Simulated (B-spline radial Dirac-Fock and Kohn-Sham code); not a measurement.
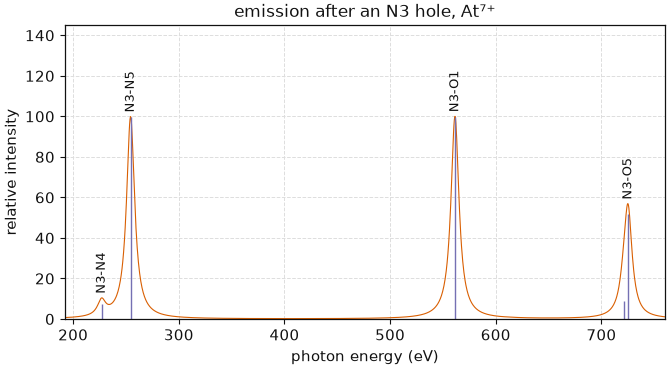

**Figure.** X-ray emission lines that fill an N3 (4p3/2) hole, broadened by a Lorentzian of 9.2 eV full width. It refers to the ion At⁷⁺ in the configuration [Xe] 4f14 5d10. The calculation used independent-particle rates on relativistic LDA orbitals of the hole state (multipoles to L = 3), energies from Dirac–Fock ΔSCF (a radial B-spline solver). Widths ruled by Coster–Kronig decay come out up to twice the measured ones in this model.

The strongest line is N3-O1 at 561.4 eV with 37.2 % of the photons, then N3-N5 at 254.3 eV (37 %), N3-O5 at 725.2 eV (19 %), N3-O4 at 721.1 eV (3.2 %), N3-N4 at 226.9 eV (2.9 %). The hole has a width of 6.15 eV and a fluorescence yield of 4.78 × 10⁻⁴.
